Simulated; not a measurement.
**I(V) of Al(100) + 1 ML N (top) / vacuum / Al(100)**

How does Al(100) + 1 ML N (top) / vacuum / Al(100) conduct as the bias rises, and where does the voltage fall?

Program: an electronic-structure code. Level of theory: plane-wave DFT, PBE, PAW files; relaxation of a short slab with its outermost layers held, in the first sound run; inputs show where later runs differ. Results are calculated unless marked as measured.

## 1. The structure

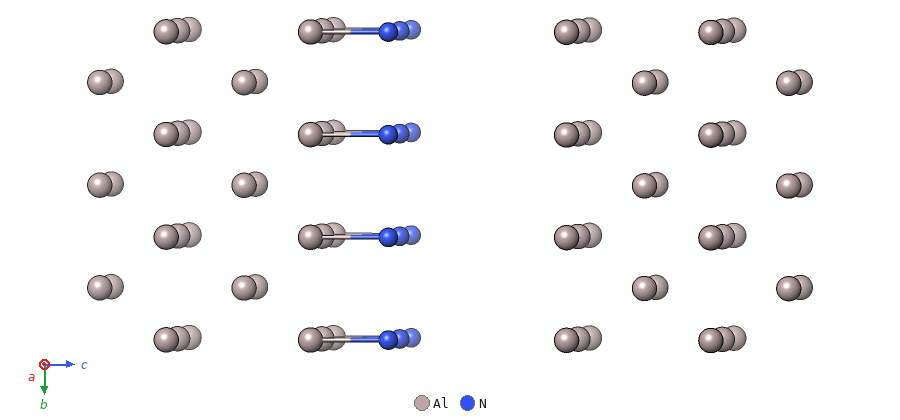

Start, viewed from the side, with the c axis across the page; aluminium light grey, nitrogen blue. 2×3×1 cells are drawn. Some periodic images of atoms are drawn too.

The cell holds 9 atoms: 8 Al and 1 N. Cell: a = 2.862 Å, b = 2.862 Å, c = 34.325 Å, α = 90.0°, β = 90.0°, γ = 90.0°. It derives from Al. Vacuum lies along c.

## 2. Relaxation of a short slab

The distances at the junction aren't known in advance. A short slab of four layers a side finds them cheaply; its lowest layers are held, and so are the top ones, which fixes the distance between the electrodes.

Input file input.yaml:

```yaml
crystal:
  lattice:
    - [2.862347037, 0.0, 0.0]
    - [0.0, 2.862347037, 0.0]
    - [0.0, 0.0, 34.3250835185]
  atoms:
    - { symbol: Al, position: [0.5, 0.5, 0.1747992834] }
    - { symbol: Al, position: [0.0, 0.0, 0.2337644713] }
    - { symbol: Al, position: [0.5, 0.5, 0.2927296592] }
    - { symbol: Al, position: [0.0, 0.0, 0.3516948471] }
    - { symbol: "N", position: [0.0, 0.0, 0.4152394418] }
    - { symbol: Al, position: [0.0, 0.0, 0.5609055112] }
    - { symbol: Al, position: [0.5, 0.5, 0.6198706991] }
    - { symbol: Al, position: [0.0, 0.0, 0.6788358871] }
    - { symbol: Al, position: [0.5, 0.5, 0.737801075] }
kpoints:
  mp_grid: { grid: [9, 9, 1] }
hamiltonian:
  xc: pbe
scf:
  occupations: { method: fermi_dirac, width: 0.1 }
relax:
  f_tol: 0.03
  max_steps: 80
  constraints: [{ sites: [0, 1, 8, 7] }]
output:
  write_potential: true
  write_density: true
  volumetric_format: npy
```

Launch:

```bash
dft run input.yaml --threads 8 --pin off --max-ram 14336MiB --backend cpu --events-out ev --progress --plain --runs-dir out
```

Numbers of over 12 decimals in the logs are rounded to 6 here.

The program printed:

```text
Engine: dft, aarch64-unknown-linux-gnu
Pseudopotentials: kind: paw
Pseudopotential: Al, paw, valence charge 3, recommended cutoff 420 eV (normal), Al.paw
Pseudopotential: N, paw, valence charge 5, recommended cutoff 420 eV (normal), N.paw
Functional definition: PBE
  parameter kappa = 0.804
  parameter beta = 0.066725
  exchange = pbe_x(kappa = kappa, mu = beta*pi^2/3)
  correlation = pbe_c(beta = beta)
Crystal: 9 atoms, lattice volume = 281.226 Å³
Basis set: ecut = 420 eV, 5519 PW (Γ), exchange–correlation on 40×40×480 points (8 copies of the dense FFT grid, shifted against one another)
Bands: 24, of which v1, the nominal top of the filled ones, is band 15 counted from 1 (14 counted from 0)
Symmetry: 8 space group operations
Space group: P4mm (ITA 99), of the structure as read, at distance tolerance 6.6e-5 Å
k-points: 15 of 81
Non-local potential: Al, projectors of the file, l = 0: 2, l = 1: 2, l = 2: 1
Non-local potential: N, projectors of the file, l = 0: 2, l = 1: 2, l = 2: 1
PAW form: soft (Blöchl's): semilocal exchange-correlation on the pseudo side does not see the compensation charge
PAW one-centre angular grid: Al, 110 points (default); XC on 64 Gauss nodes
PAW one-centre angular grid: N, 110 points (default); XC on 64 Gauss nodes
Initial density: superposition of atomic densities (neutral atoms: chi_scale 0, normalization atom), corrected by the library's trained network
Initial wavefunctions: pseudopotential atomic-orbital guess
Functional: x = pbe(κ = 0.804, μ = 0.219515), c = pbe(β = 0.066725)
SCF iter   1: F=—  HF=-4681.758997 eV  |F-HF|=—  |Δ(HF+E_count)|=         —  Δρ=5.15e-2  dr2=3.65e2  ethr=1.77e-3  ⟨swp⟩=9.6  Hψ=2426  notcnv=0
preconditioner: auto → LDOS  [metal: Δε(μ)=0.048 eV  Ē_g=6.721 eV  σ=0.100 eV  W_gap=0.12  n_scr=20 (ndim 8)  ℏωp=11.9 eV  f_vac=0.340  D(μ)=6.01/eV (n_scr^D=20)  β→1.0]
SCF iter   2: F=—  HF=-4678.172099 eV  |F-HF|=—  |Δ(HF+E_count)|=    3.59e0  Δρ=1.64e-2  dr2=1.21e1  ethr=1.77e-3  ⟨swp⟩=3.5  Hψ=769  notcnv=0  defer=7
SCF iter   3: F=—  HF=-4678.119139 eV  |F-HF|=—  |Δ(HF+E_count)|=   5.30e-2  Δρ=3.80e-3  dr2=7.95e-1  ethr=1.77e-3  ⟨swp⟩=3.3  Hψ=793  notcnv=0  defer=6
SCF iter   4: F=—  HF=-4678.099584 eV  |F-HF|=—  |Δ(HF+E_count)|=   1.96e-2  Δρ=8.78e-4  dr2=2.47e-2  ethr=1.77e-3  ⟨swp⟩=1.9  Hψ=401  notcnv=0  defer=6
SCF iter   5: F=—  HF=-4678.101461 eV  |F-HF|=—  |Δ(HF+E_count)|=   1.88e-3  Δρ=2.29e-4  dr2=1.97e-3  ethr=8.53e-5  ⟨swp⟩=2.0  Hψ=452  notcnv=0  defer=7
SCF iter   6: F=—  HF=-4678.101977 eV  |F-HF|=—  |Δ(HF+E_count)|=   5.16e-4  Δρ=6.98e-5  dr2=8.46e-5  ethr=6.79e-6  ⟨swp⟩=1.9  Hψ=480  notcnv=0  defer=6
SCF iter   7: F=-4678.101975 eV  HF=-4678.101980 eV  |F-HF|=5.26e-6  |Δ(HF+E_count)|=   3.04e-6  Δρ=2.02e-5  dr2=6.80e-6  ethr=7.76e-8  ⟨swp⟩=12.6  Hψ=3230  notcnv=0
SCF 1 converged in 7 iterations: F = -4678.101975 eV  dr2 = 6.80e-6
  Residual-converged pass: ⟨swp⟩=1.1  Hψ=425  notcnv=0  max |occ|·‖R‖ = 7.0e-9 eV (tolerance 1.0e-8 eV)  dr2=6.80e-6  dr2_onsite=2.47e-8  max |Δocc| = 1.3e-10
  greatest PAW one-centre occupation: 0.849 electrons in one spin orbital (limit 2), on the N atom at site 4 (counted from 0), in its partial waves of l = 0
relax step   1: F+E_penalty+E_count = -4678.10197472 eV  Δ(F+E_penalty+E_count) = +0.000e0 eV  max|allowed force component| = 2.770e0 eV/Å  Δτ_max = 0.0000 Å  (7 SCF iters, dr2 threshold 2.25e-5 eV, accepted)
Initial density: handed on by an earlier stage of this run
Initial wavefunctions: those handed on with the density
SCF iter   1: F=—  HF=-4678.950121 eV  |F-HF|=—  |Δ(HF+E_count)|=         —  Δρ=2.28e-2  dr2=1.01e1  ethr=3.10e-3  ⟨swp⟩=3.9  Hψ=1189  notcnv=0  defer=4
preconditioner: auto → LDOS  [metal: Δε(μ)=0.090 eV  Ē_g=6.626 eV  σ=0.100 eV  W_gap=0.22  n_scr=20 (ndim 8)  ℏωp=11.9 eV  f_vac=0.338  D(μ)=4.95/eV (n_scr^D=18)  β→1.0]
SCF iter   2: F=—  HF=-4678.701964 eV  |F-HF|=—  |Δ(HF+E_count)|=   2.48e-1  Δρ=5.58e-3  dr2=9.04e-2  ethr=3.10e-3  ⟨swp⟩=2.1  Hψ=602  notcnv=0  defer=6
SCF iter   3: F=—  HF=-4678.725018 eV  |F-HF|=—  |Δ(HF+E_count)|=   2.31e-2  Δρ=2.31e-3  dr2=7.56e-2  ethr=3.12e-4  ⟨swp⟩=2.1  Hψ=687  notcnv=0  defer=7
SCF iter   4: F=—  HF=-4678.724004 eV  |F-HF|=—  |Δ(HF+E_count)|=   1.01e-3  Δρ=9.21e-4  dr2=1.33e-2  ethr=2.61e-4  ⟨swp⟩=1.3  Hψ=370  notcnv=0  defer=7
SCF iter   5: F=—  HF=-4678.723770 eV  |F-HF|=—  |Δ(HF+E_count)|=   2.34e-4  Δρ=1.29e-4  dr2=1.79e-4  ethr=4.59e-5  ⟨swp⟩=1.0  Hψ=351  notcnv=0  defer=7
SCF iter   6: F=-4678.723800 eV  HF=-4678.723808 eV  |F-HF|=8.26e-6  |Δ(HF+E_count)|=   3.80e-5  Δρ=5.30e-5  dr2=1.02e-5  ethr=3.45e-7  ⟨swp⟩=11.1  Hψ=3195  notcnv=0
SCF 2 converged in 6 iterations: F = -4678.723800 eV  dr2 = 1.02e-5
  greatest PAW one-centre occupation: 0.847 electrons in one spin orbital (limit 2), on the N atom at site 4 (counted from 0), in its partial waves of l = 0
relax step   2: F+E_penalty+E_count = -4678.72379978 eV  Δ(F+E_penalty+E_count) = -6.218e-1 eV  max|allowed force component| = 1.609e0 eV/Å  Δτ_max = 0.1948 Å  (6 SCF iters, dr2 threshold 1.00e-4 eV, accepted)
SCF iter   1: F=—  HF=-4679.085816 eV  |F-HF|=—  |Δ(HF+E_count)|=         —  Δρ=3.00e-2  dr2=1.99e1  ethr=3.10e-3  ⟨swp⟩=4.7  Hψ=1296  notcnv=0  defer=3
preconditioner: auto → LDOS  [metal: Δε(μ)=0.057 eV  Ē_g=6.699 eV  σ=0.100 eV  W_gap=0.14  n_scr=20 (ndim 8)  ℏωp=11.9 eV  f_vac=0.339  D(μ)=4.63/eV (n_scr^D=18)  β→1.0]
SCF iter   2: F=—  HF=-4678.699478 eV  |F-HF|=—  |Δ(HF+E_count)|=   3.86e-1  Δρ=6.35e-3  dr2=4.78e-1  ethr=3.10e-3  ⟨swp⟩=2.3  Hψ=661  notcnv=0  defer=6
SCF iter   3: F=—  HF=-4678.731227 eV  |F-HF|=—  |Δ(HF+E_count)|=   3.17e-2  Δρ=2.35e-3  dr2=6.28e-2  ethr=1.65e-3  ⟨swp⟩=1.7  Hψ=430  notcnv=0  defer=7
SCF iter   4: F=—  HF=-4678.729662 eV  |F-HF|=—  |Δ(HF+E_count)|=   1.56e-3  Δρ=5.78e-4  dr2=6.16e-3  ethr=2.17e-4  ⟨swp⟩=2.1  Hψ=509  notcnv=0  defer=8
SCF iter   5: F=—  HF=-4678.729454 eV  |F-HF|=—  |Δ(HF+E_count)|=   2.08e-4  Δρ=1.33e-4  dr2=1.96e-4  ethr=2.13e-5  ⟨swp⟩=1.9  Hψ=512  notcnv=0  defer=8
SCF iter   6: F=-4678.729466 eV  HF=-4678.729468 eV  |F-HF|=1.45e-6  |Δ(HF+E_count)|=   1.38e-5  Δρ=2.45e-5  dr2=2.29e-6  ethr=3.45e-7  ⟨swp⟩=11.8  Hψ=3192  notcnv=0
SCF 3 converged in 6 iterations: F = -4678.729466 eV  dr2 = 2.29e-6
  Residual-converged pass: ⟨swp⟩=1.0  Hψ=420  notcnv=0  max |occ|·‖R‖ = 7.0e-9 eV (tolerance 1.0e-8 eV)  dr2=2.29e-6  dr2_onsite=6.19e-8  max |Δocc| = 1.0e-10
relax step   3: F+E_penalty+E_count = -4678.72946632 eV  Δ(F+E_penalty+E_count) = -5.667e-3 eV  max|allowed force component| = 2.505e0 eV/Å  Δτ_max = 0.1921 Å  (6 SCF iters, dr2 threshold 1.00e-4 eV, accepted)
[...]
relax step   4: F+E_penalty+E_count = -4678.84274440 eV  Δ(F+E_penalty+E_count) = -1.133e-1 eV  max|allowed force component| = 3.495e-1 eV/Å  Δτ_max = 0.1826 Å  (5 SCF iters, dr2 threshold 1.00e-4 eV, accepted)
[...]
relax step   5: F+E_penalty+E_count = -4678.85173020 eV  Δ(F+E_penalty+E_count) = -8.986e-3 eV  max|allowed force component| = 4.792e-2 eV/Å  Δτ_max = 0.1062 Å  (5 SCF iters, dr2 threshold 7.64e-6 eV, accepted)
SCF iter   1: F=—  HF=-4678.852321 eV  |F-HF|=—  |Δ(HF+E_count)|=         —  Δρ=6.37e-4  dr2=1.64e-2  ethr=1.43e-3  ⟨swp⟩=2.1  Hψ=704  notcnv=0  defer=9
preconditioner: auto → LDOS  [metal: Δε(μ)=0.042 eV  Ē_g=6.574 eV  σ=0.100 eV  W_gap=0.10  n_scr=20 (ndim 8)  ℏωp=11.9 eV  f_vac=0.338  D(μ)=4.92/eV (n_scr^D=18)  β→1.0]
SCF iter   2: F=—  HF=-4678.852010 eV  |F-HF|=—  |Δ(HF+E_count)|=   3.11e-4  Δρ=1.16e-4  dr2=1.29e-4  ethr=5.64e-5  ⟨swp⟩=1.0  Hψ=480  notcnv=0  defer=9
SCF iter   3: F=—  HF=-4678.852005 eV  |F-HF|=—  |Δ(HF+E_count)|=   4.40e-6  Δρ=3.98e-5  dr2=2.35e-5  ethr=4.45e-7  ⟨swp⟩=2.1  Hψ=584  notcnv=0  defer=9
SCF iter   4: F=—  HF=-4678.852428 eV  |F-HF|=—  |Δ(HF+E_count)|=   4.23e-4  Δρ=7.45e-6  dr2=2.38e-7  ethr=8.09e-8  ⟨swp⟩=2.5  Hψ=542  notcnv=0  defer=9
SCF iter   5: F=-4678.852428 eV  HF=-4678.852428 eV  |F-HF|=3.40e-8  |Δ(HF+E_count)|=   1.66e-7  Δρ=2.56e-6  dr2=6.11e-8  ethr=3.45e-10  ⟨swp⟩=10.5  Hψ=2555  notcnv=0
SCF 6 converged in 5 iterations: F = -4678.852428 eV  dr2 = 6.11e-8
relax step   6: F+E_penalty+E_count = -4678.85242800 eV  Δ(F+E_penalty+E_count) = -6.978e-4 eV  max|allowed force component| = 5.361e-3 eV/Å  Δτ_max = 0.0227 Å  (5 SCF iters, accepted)
NSCF: frozen V_eff on 15 k-points
the band table was solved once a step of the walk had ended and its energy, with any forces and stress, was formed, with the checks that follow a solve (2800 applications of the Hamiltonian). They found nothing against the state; the energy, forces and stress were not computed again (output.eigenvalues in the input reference)
WARN: The input density's exchange-correlation potential varies sharply where the density is thin. Do not read a vacuum level from v_tot or v_xc, or from such a field of the output density. On a cell that repeats whose density bears no net charge and no dipole along the vacuum's axis use v_es (v_loc + v_h of the components); under efield.dipole_correction with no amplitude use v_es + v_field, which holds any external [...]
SCF converged after 5 iterations
Free energy (F): -4678.852428 eV
Harris-Foulkes:  -4678.852428 eV  (|F-HF|=3.40e-8)
Internal energy: -4678.696712 eV  (E = F + TS)
E sigma→0 (E₀):  -4678.774570 eV
Entropy (-TS):   -0.155716 eV (-17.302 meV/atom)
Fermi energy:    1.594503 eV
--- Per-component energies (eV) ---
  E_band       = -79.412032
  E_kinetic    = 291.159052
  E_local      = -7345.385056  (includes V_loc(G=0)·N_el)
  E_nonlocal   = 130.953780
  E_hartree    = 3592.678895
  E_xc         = -368.522778
  E_vxc        = -295.198837  (∫ρ·V_xc dr)
  E_paw        = -3864.020183  (= ΣΔE_a)
  E_vpaw       = -46.288017  (= ΣTr[D̂ρ^β])
  E_aug_tail   = 0.000063  (compensation charges beyond the density's cutoff)
  E_ewald      = 2884.439515
  E_smearing   = -0.155716  (= −TS)
  E_closure    = 0.000000  (closes the sum)
  Σ components = -4678.852428   (vs F -4678.852428, Δ=0.00e0)
--- Forces (eV/Å), atoms counted from 1 ---
  atom   1  Al    -0.00000000    -0.00000000    -0.05220478
  atom   2  Al     0.00000000    -0.00000000     0.10574757
  atom   3  Al    -0.00000000     0.00000000    -0.00024475
  atom   4  Al     0.00000000    -0.00000000     0.00015997
  atom   5  N      0.00000000     0.00000000     0.00310995
  atom   6  Al    -0.00000000    -0.00000000    -0.00536134
  atom   7  Al     0.00000000     0.00000000     0.00045412
  atom   8  Al    -0.00000000     0.00000000    -0.30915519
  atom   9  Al     0.00000000    -0.00000000     0.25750173
  max |Σ_I F_I| component: 7.28e-6 eV/Å
--- Band table (eV; the first three rows and the last of 15) ---
  k-point 0: bands = [... 11 lower, 2.0332, 2.4911, 2.4911, 2.8356, 4.6809, 5.2159, 6.0019, 6.4244, ... 5 higher]
  k-point 1: bands = [... 11 lower, 1.7611, 2.4266, 2.5297, 3.0365, 4.5104, 4.7422, 4.8989, 5.4110, ... 5 higher]
  k-point 2: bands = [... 11 lower, 0.7128, 1.5523, 1.7208, 2.6291, 2.8068, 2.8736, 2.8854, 3.6567, ... 5 higher]
  k-point 14: bands = [... 11 lower, 0.7359, 0.8175, 0.8362, 1.2987, 1.7158, 1.9510, 1.9541, 2.1745, ... 5 higher]
--- Relaxed structure (6 steps of the walk, 6 accepted, 0 SCFs on fresh bases) ---
  F+E_penalty+E_count = -4678.85242800 eV   max|allowed force component| = 5.361e-3 eV/Å
  atoms:
    - { symbol: Al, position: [0.5, 0.5, 0.174799] }
    - { symbol: Al, position: [0.0, 0.0, 0.233764] }
    - { symbol: Al, position: [0.5, 0.5, 0.294489] }
    - { symbol: Al, position: [7.416031642914197e-19, 0.0, 0.352013] }
    - { symbol: N, position: [-2.4247540728513504e-17, 0.0, 0.404832] }
    - { symbol: Al, position: [-2.046840937503425e-17, 0.0, 0.552120] }
    - { symbol: Al, position: [0.5, 0.5, 0.614107] }
    - { symbol: Al, position: [0.0, 0.0, 0.678836] }
    - { symbol: Al, position: [0.5, 0.5, 0.737801] }
```

Wall time 12 s (8 threads of Arm Neoverse N1, shared host); peak memory 0.67 GiB.

This run has no spin polarisation although its electron count is odd.

Step by step:

```
step  energy less that of the first step (eV)  largest force component (eV/Å)
   1                                   0.0000                          2.7699
   2                                  -0.6218                          1.6085
   3                                  -0.6275                          2.5054
   4                                  -0.7408                          0.3495
   5                                  -0.7498                          0.0479
   6                                  -0.7505                          0.0054
```

Forces are held to the 8 operations that the run works with; a distortion that breaks them can't arise in this run.

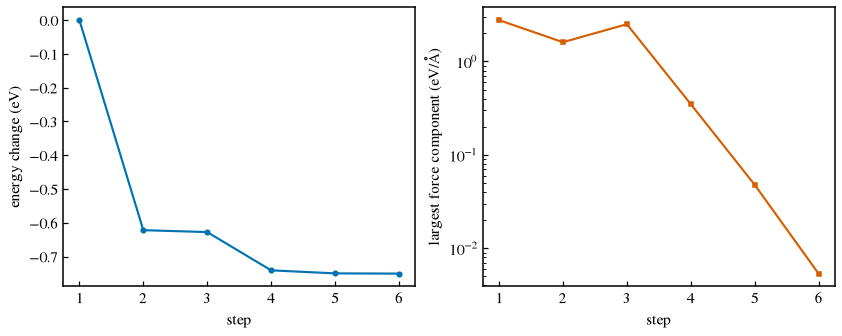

Energy and largest force along the relaxation.

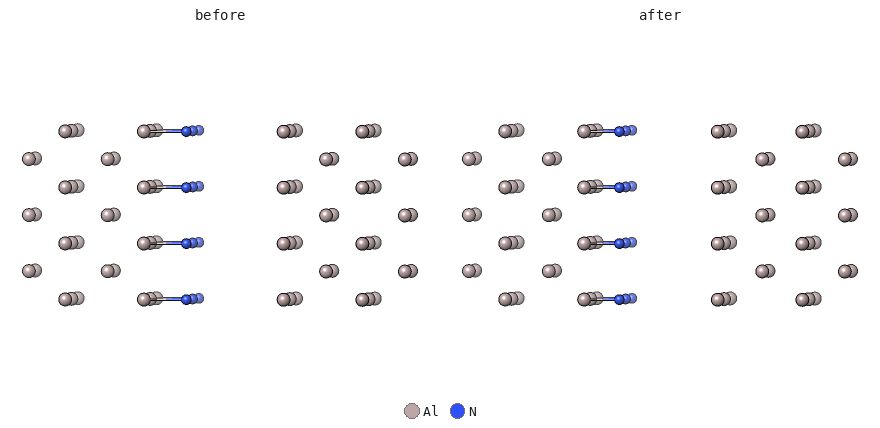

The structure before and after the relaxation, drawn at the same scale.

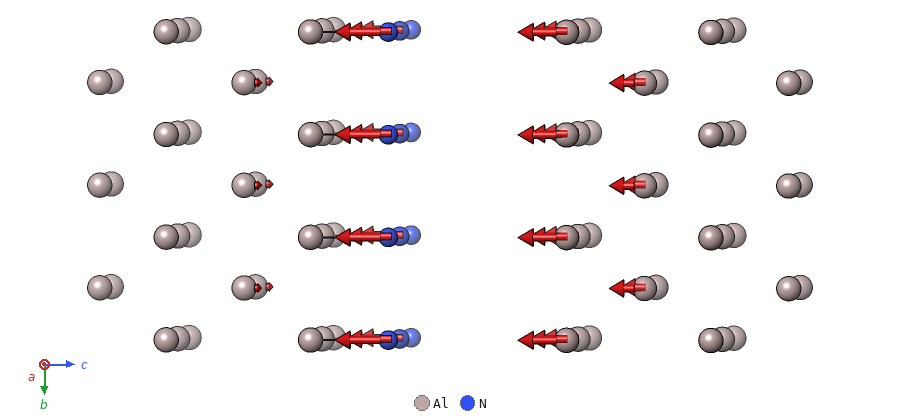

Displacements in the relaxation, exaggerated; the longest in the cell stands for 0.36 Å. 2×3×1 cells are drawn. Some periodic images of atoms are drawn too.

The atoms that moved most (Å):

```
atom     dx     dy      dz  length
  N5  0.000  0.000  -0.357   0.357
 Al6  0.000  0.000  -0.302   0.302
 Al7  0.000  0.000  -0.198   0.198
 Al3  0.000  0.000   0.060   0.060
 Al4  0.000  0.000   0.011   0.011
```

Final coordinates:

```cif
data_structure
_symmetry_space_group_name_H-M 'P 1'
_symmetry_Int_Tables_number 1
_cell_length_a 2.8623
_cell_length_b 2.8623
_cell_length_c 34.3251
_cell_angle_alpha 90.000
_cell_angle_beta 90.000
_cell_angle_gamma 90.000
_cell_volume 281.23
loop_
_atom_site_label
_atom_site_type_symbol
_atom_site_fract_x
_atom_site_fract_y
_atom_site_fract_z
_atom_site_occupancy
Al1 Al 0.50000 0.50000 0.17480 1
Al2 Al 0.00000 0.00000 0.23376 1
Al3 Al 0.50000 0.50000 0.29449 1
Al4 Al 0.00000 0.00000 0.35201 1
N5 N 0.00000 0.00000 0.40483 1
Al6 Al 0.00000 0.00000 0.55212 1
Al7 Al 0.50000 0.50000 0.61411 1
Al8 Al 0.00000 0.00000 0.67884 1
Al9 Al 0.50000 0.50000 0.73780 1
```

Numbers from this step:

```yaml
free_energy: -4678.8524 eV
energy_at_zero_smearing: -4678.7746 eV
fermi_energy: 1.595 eV
```

The largest force component on a free atom ends at 0.0054 eV/Å, under the tolerance of 0.03, after 6 steps.

(Part 1 of 2 ends here.)

[Logs are printed without paths, hosts, clocks, repeated set-up lines and the standing remarks that a program may print on its own settings, such as how far it seeks lower states.]

[Hosts, paths, dates, database ids (printed as entryN), source tags and the programs' standing remarks are cut or masked in the printed files.]
